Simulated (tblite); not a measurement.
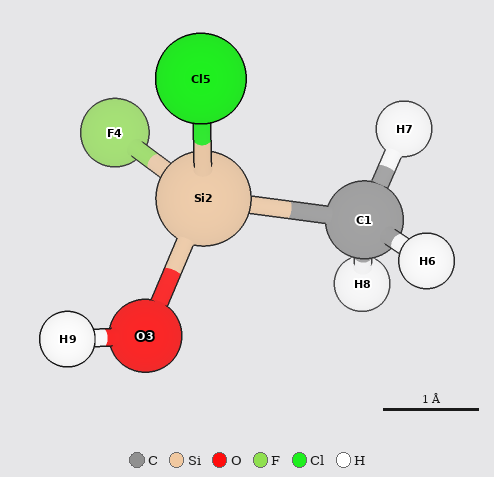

**Figure 1.** The structure (ball-and-stick view, seen at a tilt; atoms are numbered from 1 in the order of the input).

## Dissociation calculation, with input and output: CH₄ClFOSi

System: CH₄ClFOSi, SMILES C[Si](O)(F)Cl.
Method: IPEA1-xTB, U-SCC (tblite 0.8.0).

The geometry comes from this level: PBE0-D4/def2-TZVP.

Input (script.py):
```python
"""IPEA1-xTB bond snapping energies"""
import json
import numpy as np
from tblite.interface import Calculator

symbols = ["C", "Si", "O", "F", "Cl", "H", "H", "H", "H"]
numbers = np.array([6, 14, 8, 9, 17, 1, 1, 1, 1])
positions = np.array([  # bohr
    [-2.158823, -0.337505, 0.967918],
    [1.060703, 0.412716, -0.071810],
    [1.980622, -1.675431, -2.121218],
    [2.935312, 0.435204, 2.279388],
    [1.302777, 3.963701, -1.597008],
    [-3.465002, -0.268152, -0.626444],
    [-2.789803, 1.010437, 2.395606],
    [-2.214381, -2.234223, 1.780878],
    [3.516213, -1.394618, -3.039813],
])

def run(atoms, charge, uhf):
    tb = Calculator("IPEA1-xTB", numbers[atoms], positions[atoms], charge=charge, uhf=uhf)
    tb.set("verbosity", 0)
    tb.add("spin-polarization", 1.0)
    return tb.singlepoint()

sp = run(list(range(len(numbers))), 0, 0)
a, b = [0, 1, 2, 3, 5, 6, 7, 8], [4]  # atoms on either side of the bond
channels = [[0, 1, 0, 1], [1, 0, -1, 0], [-1, 0, 1, 0]]  # charge and unpaired electrons of a, then of b
print(f"whole molecule: E = {sp.get('energy'):.8f} Eh")
print("fragment a:", " ".join(symbols[i] for i in a), "  fragment b:", " ".join(symbols[i] for i in b))
de = []
for qa, na, qb, nb in channels:
    ea, eb = run(a, qa, na).get("energy"), run(b, qb, nb).get("energy")
    de.append(float(ea + eb - sp.get("energy")))
    print(f"a({qa:+d}, {na}) + b({qb:+d}, {nb}): E(a) = {ea:.6f}, E(b) = {eb:.6f} Eh, snapping energy {de[-1] * 2625.4996:.3f} kJ/mol")
out = {k: np.asarray(sp.get(k)).tolist() for k in ("energy", "gradient", "charges", "dipole", "orbital-energies", "orbital-occupations")}
out.update(symbols=symbols, positions=(positions * 0.529177210903).tolist(), snap=de)
json.dump(out, open("results.json", "w"))
```

Run on 1 thread of Intel Xeon @ 2.50GHz (Skylake/Cascade Lake), 189 GiB of memory available, shared host.

Launch command:
```bash
python script.py
```

Log:
```
whole molecule: E = -21.32590996 Eh
fragment a: C Si O F H H H H   fragment b: Cl
a(+0, 1) + b(+0, 1): E(a) = -16.798075, E(b) = -4.281271 Eh, snapping energy 647.354 kJ/mol
a(+1, 0) + b(-1, 0): E(a) = -16.372237, E(b) = -4.678145 Eh, snapping energy 723.400 kJ/mol
a(-1, 0) + b(+1, 0): E(a) = -17.027075, E(b) = -3.532380 Eh, snapping energy 2012.329 kJ/mol
```

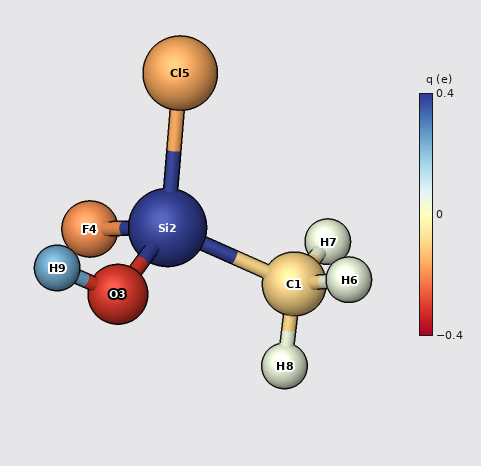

**Figure 2.** Mulliken charges, as the colour of each atom (ball-and-stick view, seen at a tilt; atoms are numbered from 1 in the order of the input). By element: C −0.09, Si +0.38, O −0.31, F −0.19, Cl −0.16 and H +0.04 to +0.24 e.

Results in brief:

- outcome: converged
- total energy: −21.325910 hartree
- basis functions: 41
- largest force: 2.715 eV/Å
- HOMO: −12.43 eV
- LUMO: −5.71 eV
- dipole moment: 2.38 D
- wall time: 0.56 s
- peak memory: 0.069 GiB
